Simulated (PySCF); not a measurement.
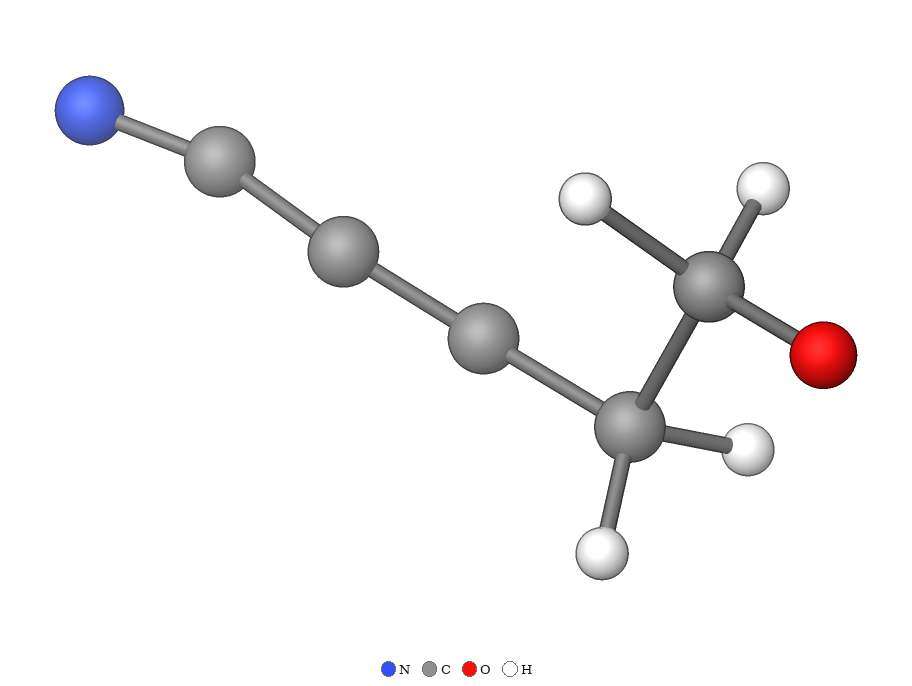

State: charge −1, singlet. Geometry: a distorted geometry made from a computed GFN2-xTB structure, not a minimum. Properties computed with CAM-B3LYP/def2-SVPD, gas phase (PySCF 2.14.0).

Computed properties:

The species is C5H4NO(-) (`N#CC#CCC[O-]`).
- HOMO energy (Kohn–Sham orbital): −2.45 eV
- mean static polarisability: 105.3 bohr³

Cost: the TDDFT CAM-B3LYP/def2-SVPD run behind this (11 atoms in its input) took 38 s of wall time on one thread (processor not recorded).
